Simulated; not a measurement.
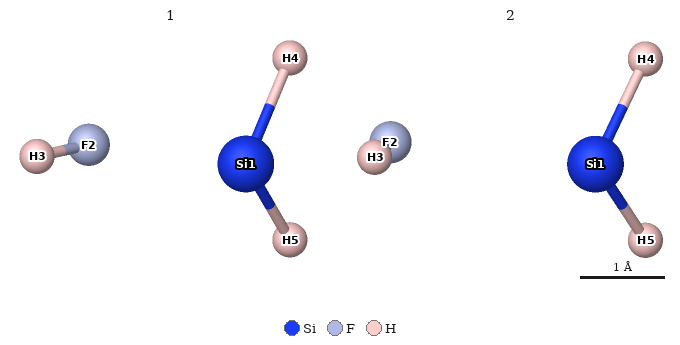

Two geometries of SiH3F, drawn at one scale. One is the start of a relaxation, the other its converged end. A ball-and-stick model, seen at a tilt.

Level of theory: RKS r2SCAN/def2-SVP. Set-up: no spin polarisation; force threshold 0.03 eV/Å; at most 50 steps.

### Which of the two is the end point?

Structure 1 is the relaxed one. The run was meant to prepare an end point of a later path (reaction) calculation, from a guessed geometry; whether the relaxed structure still is that end point isn't judged here. F2 moves most after the best rigid fit: 0.48 Å. By element the largest moves are F 0.48 Å, H 0.19 Å, Si 0.12 Å. Among the contacts that change: Si1–F2 2.776 → 2.201 Å, F2–H3 0.928 → 0.934 Å. Over 7 geometry steps the energy falls by 0.190 eV. The largest force component goes from 0.4 to 0.021 eV/Å. The run took 8.1 s on 1 thread of Intel(R) Xeon(R) Platinum 8488C (Sapphire Rapids), with other jobs on the host, peak memory 0.13 GiB.

Limits of the set-up: the start holds two separate molecules, 2.7 Å apart at their closest, whose relative position is a soft coordinate and is computed without a dispersion correction.
